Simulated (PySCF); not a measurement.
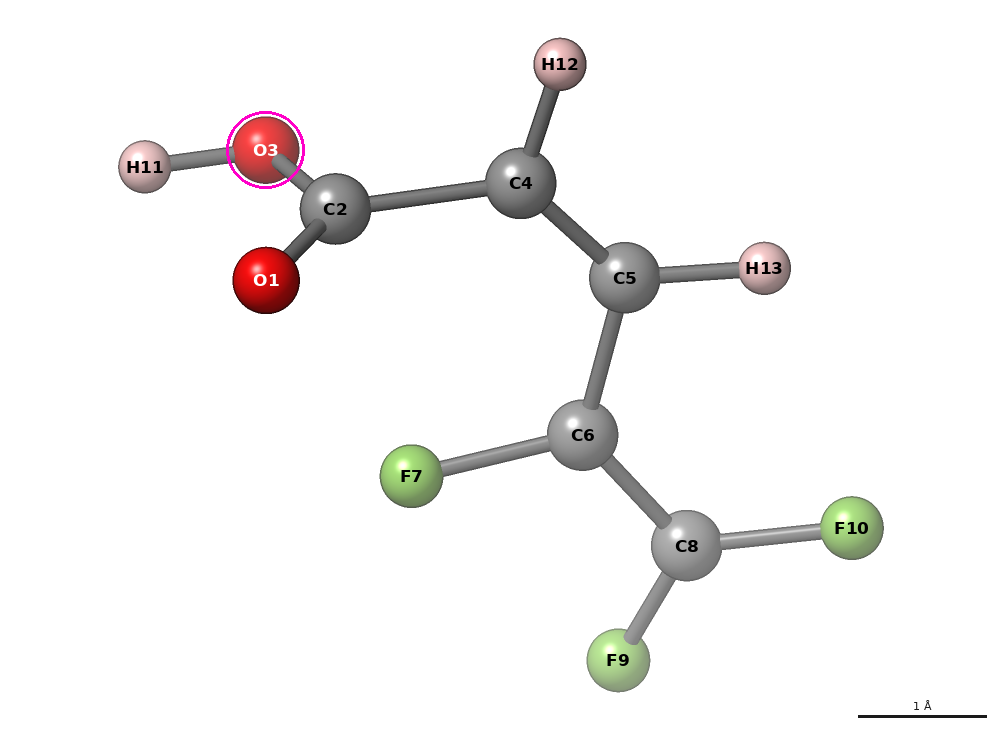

Orthographic view. Depth is shown by fading: the farther an atom, the more it takes the colour of the background. Geometry: a frame of a GFN2-xTB molecular-dynamics simulation, not a minimum.

Which atoms are bonded to the circled atom?

The circled atom is O3; it is bonded to C2, H11.

Which atom is farthest from the viewer?

F9, 1.9 Å behind the mean position.

What is the shortest path along bonds from the circled atom to C8?

O3–C2–C4–C5–C6–C8, 5 bonds; through space the two are 4.64 Å apart.

Which two atoms are farthest apart in space?

F10 and H11, 6.32 Å.

The PBE0/pcSseg-1 NMR shielding run behind this (13 atoms in its input) took 64 s of wall time on one thread (processor not recorded).
